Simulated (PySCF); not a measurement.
# Run report: Li²⁺, atomic calculation

System: Li²⁺, configuration 1s1, multiplicity 2.
Method: unrestricted r2SCAN, cc-pVTZ-DK, spin-free X2C-1e, Gaussian nucleus (PySCF).

## Input file
```python
from pyscf import gto, scf, dft, mp, cc
import basis_set_exchange as bse
mol = gto.M(atom="Li 0 0 0", charge=2, spin=1, symmetry="D2h",
            basis=gto.basis.parse(bse.get_basis("cc-pVTZ-DK", elements=["Li"], fmt="nwchem", header=False)),
            nucmod="G")
mf = dft.UKS(mol, xc="R2SCAN").sfx2c1e()
mf.irrep_nelec = {'Ag': (1, 0)}
mf.kernel()
```

The script is an equivalent of what the driver set up; the driver computed the properties (radii, ⟨L²⟩, response) afterwards. It also set what the script leaves out: max_cycle = 50, level_shift = 10.0, guess = atom. It held the occupations shell by shell, which the script's counts by irreducible representation don't always enforce.

Launched within a batch (the task file carries these settings):
```bash
OMP_NUM_THREADS=1 python <driver script> TASK.json OUT
```

## Output (extracts)
```
damping factor = 0
level_shift factor = 10.0
DIIS = <class 'pyscf.scf.diis.CDIIS'>
diis_start_cycle = 1
diis_space = 10
diis_damp = 0
SCF conv_tol = 1e-09
SCF conv_tol_grad = None
number electrons alpha = 1  beta = 0
irrep_nelec {'Ag': (1, 0), 'B1g': (0, 0), 'B2g': (0, 0), 'B3g': (0, 0), 'Au': (0, 0), 'B1u': (0, 0), 'B2u': (0, 0), 'B3u': (0, 0)}
XC functionals = R2SCAN
    J. W. Furness, A. D. Kaplan, J. Ning, J. P. Perdew, and J. Sun.,  J. Phys. Chem. Lett. 11, 8208-8215 (2020)
    J. W. Furness, A. D. Kaplan, J. Ning, J. P. Perdew, and J. Sun.,  J. Phys. Chem. Lett. 11, 9248-9248 (2020)
    J. W. Furness, A. D. Kaplan, J. Ning, J. P. Perdew, and J. Sun.,  J. Phys. Chem. Lett. 11, 8208-8215 (2020)
    J. W. Furness, A. D. Kaplan, J. Ning, J. P. Perdew, and J. Sun.,  J. Phys. Chem. Lett. 11, 9248-9248 (2020)
alpha HOMO (Ag) = -1.98687677850855  LUMO (Ag) = 4.89023886200925

WARN: HOMO -1.98687677850855 >= LUMO -1.98687677850855

cycle= 1 E= -4.44561293523256  delta_E= 3.02  |g|= 0.484  |ddm|= 1.14
alpha HOMO (Ag) = -3.91696107642407  LUMO (Ag) = 9.44067559749007
  HOMO = -3.91696107642  LUMO = 7.0340582294  gap/eV = 297.99241
cycle= 2 E= -4.47329260283835  delta_E= -0.0277  |g|= 0.337  |ddm|= 1.55
alpha HOMO (Ag) = -3.86548802418814  LUMO (B2u) = 8.91368375374376
  HOMO = -3.86548802419  LUMO = 7.1447157382  gap/eV = 299.60290
cycle= 3 E= -4.48668289624325  delta_E= -0.0134  |g|= 0.235  |ddm|= 1.67
alpha HOMO (Ag) = -3.87261705397903  LUMO (Ag) = 9.50436572412957
  HOMO = -3.87261705398  LUMO = 7.13796569192  gap/eV = 299.61322
cycle= 4 E= -4.4933433221351  delta_E= -0.00666  |g|= 0.165  |ddm|= 1.47
alpha HOMO (Ag) = -3.87742113673995  LUMO (Ag) = 9.49995789080362
  HOMO = -3.87742113674  LUMO = 7.13921599719  gap/eV = 299.77797
cycle= 5 E= -4.49662205346302  delta_E= -0.00328  |g|= 0.116  |ddm|= 1.15
alpha HOMO (Ag) = -3.87992918890115  LUMO (B3g) = 8.01878434356663
  HOMO = -3.8799291889  LUMO = 6.74303420181  gap/eV = 289.06556
cycle= 6 E= -4.49825888844568  delta_E= -0.00164  |g|= 0.0816  |ddm|= 0.857
alpha HOMO (Ag) = -3.88110492950729  LUMO (B3g) = 8.32007891666173
  HOMO = -3.88110492951  LUMO = 7.14256828741  gap/eV = 299.96943
cycle= 7 E= -4.49908209595109  delta_E= -0.000823  |g|= 0.0579  |ddm|= 0.616
alpha HOMO (Ag) = -3.88168039138336  LUMO (B3g) = 7.62246778545783
  HOMO = -3.88168039138  LUMO = 6.15309155138  gap/eV = 273.06005
cycle= 8 E= -4.49950041774777  delta_E= -0.000418  |g|= 0.0413  |ddm|= 0.436
alpha HOMO (Ag) = -3.8819931060103  LUMO (B3g) = 8.14478644247127
  HOMO = -3.88199310601  LUMO = 6.98116548633  gap/eV = 295.60160
cycle= 9 E= -4.49971520721837  delta_E= -0.000215  |g|= 0.0296  |ddm|= 0.304
alpha HOMO (Ag) = -3.88216226388873  LUMO (B2u) = 9.28853489308852
  HOMO = -3.88216226389  LUMO = 7.14343003332  gap/eV = 300.02165
cycle= 10 E= -4.49982652026109  delta_E= -0.000111  |g|= 0.0213  |ddm|= 0.209
alpha HOMO (Ag) = -3.88225334594207  LUMO (Ag) = 9.50289582085051
  HOMO = -3.88225334594  LUMO = 7.1432886326  gap/eV = 300.02028
cycle= 11 E= -4.49988477094743  delta_E= -5.83e-05  |g|= 0.0155  |ddm|= 0.143
alpha HOMO (Ag) = -3.88229165922429  LUMO (Ag) = 9.49209321752681
  HOMO = -3.88229165922  LUMO = 7.1434671738  gap/eV = 300.02618
cycle= 12 E= -4.49991564327013  delta_E= -3.09e-05  |g|= 0.0113  |ddm|= 0.0995
alpha HOMO (Ag) = -3.8823173046243  LUMO (Ag) = 9.49301230712751
  HOMO = -3.88231730462  LUMO = 7.14286570198  gap/eV = 300.01051
cycle= 13 E= -4.4999320979021  delta_E= -1.65e-05  |g|= 0.00821  |ddm|= 0.0687
alpha HOMO (Ag) = -3.88232854627489  LUMO (Ag) = 9.49295928473344
  HOMO = -3.88232854627  LUMO = 7.14206712741  gap/eV = 299.98909
cycle= 14 E= -4.49994091366408  delta_E= -8.82e-06  |g|= 0.00601  |ddm|= 0.0474
alpha HOMO (Ag) = -3.88233460318126  LUMO (Ag) = 9.49292501972604
  HOMO = -3.88233460318  LUMO = 7.14195480553  gap/eV = 299.98619
cycle= 15 E= -4.49994566554493  delta_E= -4.75e-06  |g|= 0.00442  |ddm|= 0.0327
alpha HOMO (Ag) = -3.88233794366104  LUMO (Ag) = 9.4929346307107
  HOMO = -3.88233794366  LUMO = 7.14189012738  gap/eV = 299.98453
cycle= 16 E= -4.49994824111463  delta_E= -2.58e-06  |g|= 0.00325  |ddm|= 0.0226
alpha HOMO (Ag) = -3.88233972424852  LUMO (Ag) = 9.49294344274451
  HOMO = -3.88233972425  LUMO = 7.14194063473  gap/eV = 299.98595
cycle= 17 E= -4.49994964327597  delta_E= -1.4e-06  |g|= 0.0024  |ddm|= 0.0157
alpha HOMO (Ag) = -3.88234036484842  LUMO (Ag) = 9.49296143316779
  HOMO = -3.88234036485  LUMO = 7.1420327914  gap/eV = 299.98847
cycle= 18 E= -4.49995040919729  delta_E= -7.66e-07  |g|= 0.00177  |ddm|= 0.0109
alpha HOMO (Ag) = -3.88234079781998  LUMO (Ag) = 9.49297104175278
  HOMO = -3.88234079782  LUMO = 7.14207637884  gap/eV = 299.98967
cycle= 19 E= -4.49995082909868  delta_E= -4.2e-07  |g|= 0.00131  |ddm|= 0.00755
alpha HOMO (Ag) = -3.88234093353503  LUMO (Ag) = 9.49297342709166
  HOMO = -3.88234093354  LUMO = 7.14231363237  gap/eV = 299.99613
cycle= 20 E= -4.49995105991193  delta_E= -2.31e-07  |g|= 0.000974  |ddm|= 0.00526
alpha HOMO (Ag) = -3.88234094680422  LUMO (Ag) = 9.49296955313425
  HOMO = -3.8823409468  LUMO = 7.14140692289  gap/eV = 299.97146
cycle= 21 E= -4.49995118709045  delta_E= -1.27e-07  |g|= 0.000723  |ddm|= 0.00367
alpha HOMO (Ag) = -3.88234100334434  LUMO (Ag) = 9.49297141619138
  HOMO = -3.88234100334  LUMO = 7.14172851157  gap/eV = 299.98021
cycle= 22 E= -4.49995125728835  delta_E= -7.02e-08  |g|= 0.000537  |ddm|= 0.00257
alpha HOMO (Ag) = -3.88234110552646  LUMO (Ag) = 9.49297119305622
  HOMO = -3.88234110553  LUMO = 7.14199798003  gap/eV = 299.98755
cycle= 23 E= -4.4999512961446  delta_E= -3.89e-08  |g|= 0.0004  |ddm|= 0.00181
alpha HOMO (Ag) = -3.88234116414786  LUMO (Ag) = 9.49297132517164
  HOMO = -3.88234116415  LUMO = 7.14228217968  gap/eV = 299.99528
cycle= 24 E= -4.49995131767606  delta_E= -2.15e-08  |g|= 0.000298  |ddm|= 0.00127
alpha HOMO (Ag) = -3.88234119772202  LUMO (Ag) = 9.49297157887068
  HOMO = -3.88234119772  LUMO = 7.14213345564  gap/eV = 299.99124
cycle= 25 E= -4.49995132961862  delta_E= -1.19e-08  |g|= 0.000222  |ddm|= 0.000901
alpha HOMO (Ag) = -3.88234121747809  LUMO (Ag) = 9.49297177955251
  HOMO = -3.88234121748  LUMO = 7.14223829487  gap/eV = 299.99409
cycle= 26 E= -4.49995133624809  delta_E= -6.63e-09  |g|= 0.000165  |ddm|= 0.000639
alpha HOMO (Ag) = -3.88234122932109  LUMO (Ag) = 9.49297190574148
  HOMO = -3.88234122932  LUMO = 7.14204405998  gap/eV = 299.98880
cycle= 27 E= -4.49995133993082  delta_E= -3.68e-09  |g|= 0.000123  |ddm|= 0.000454
alpha HOMO (Ag) = -3.88234123621992  LUMO (Ag) = 9.49297198146487
  HOMO = -3.88234123622  LUMO = 7.14183023699  gap/eV = 299.98299
cycle= 28 E= -4.49995134197783  delta_E= -2.05e-09  |g|= 9.17e-05  |ddm|= 0.000323
alpha HOMO (Ag) = -3.88234124027422  LUMO (Ag) = 9.49297202572215
  HOMO = -3.88234124027  LUMO = 7.14166574092  gap/eV = 299.97851
cycle= 29 E= -4.49995134311623  delta_E= -1.14e-09  |g|= 6.84e-05  |ddm|= 0.000231
alpha HOMO (Ag) = -3.88234124256549  LUMO (Ag) = 9.49297204501842
  HOMO = -3.88234124257  LUMO = 7.14212512422  gap/eV = 299.99101
cycle= 30 E= -4.49995134374962  delta_E= -6.33e-10  |g|= 5.1e-05  |ddm|= 0.000166
alpha HOMO (Ag) = -3.88234124387947  LUMO (Ag) = 9.49297204369834
  HOMO = -3.88234124388  LUMO = 7.14253674408  gap/eV = 300.00221
cycle= 31 E= -4.49995134410215  delta_E= -3.53e-10  |g|= 3.8e-05  |ddm|= 0.000119
alpha HOMO (Ag) = -3.88234124464564  LUMO (Ag) = 9.49297203845645
  HOMO = -3.88234124465  LUMO = 7.14235941918  gap/eV = 299.99739
cycle= 32 E= -4.49995134429843  delta_E= -1.96e-10  |g|= 2.84e-05  |ddm|= 8.57e-05
converged SCF energy = -4.49995134429843  <S^2> = 0.75  2S+1 = 2
```

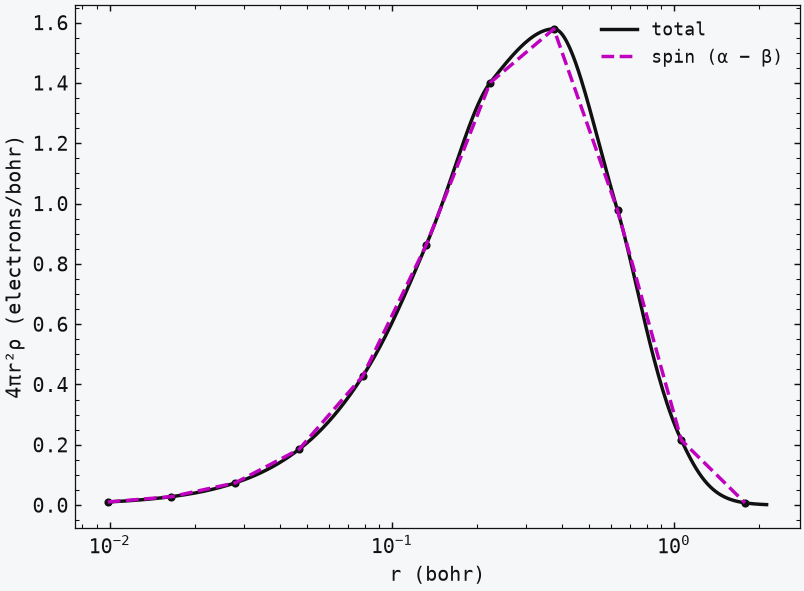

Fig. 1: Spherically averaged radial density 4πr²ρ of the mean field and its spin part; markers are the stored points, which are sparse, and the line is a monotone interpolation between them. The largest stored value is 1.58 electrons/bohr at r = 0.38 bohr. Root-mean-square radii of the shells: 1s 0.581 bohr.

## Results in brief

- outcome: converged
- total energy: −4.499951 hartree
- ⟨S²⟩: 0.750
- SCF iterations: 32
- hardware: 1 thread of INTEL XEON PLATINUM @ 2.30GHz, 23 GiB of memory available, shared host

## Remarks

Limits: level shift left on, which raises the virtual orbital energies.

Cost: the PySCF run behind this took 0.31 s on one thread of Intel Xeon Platinum 8581C. The machine was shared, so the time is rough. Work shared with other runs, such as the integrals, isn't counted.
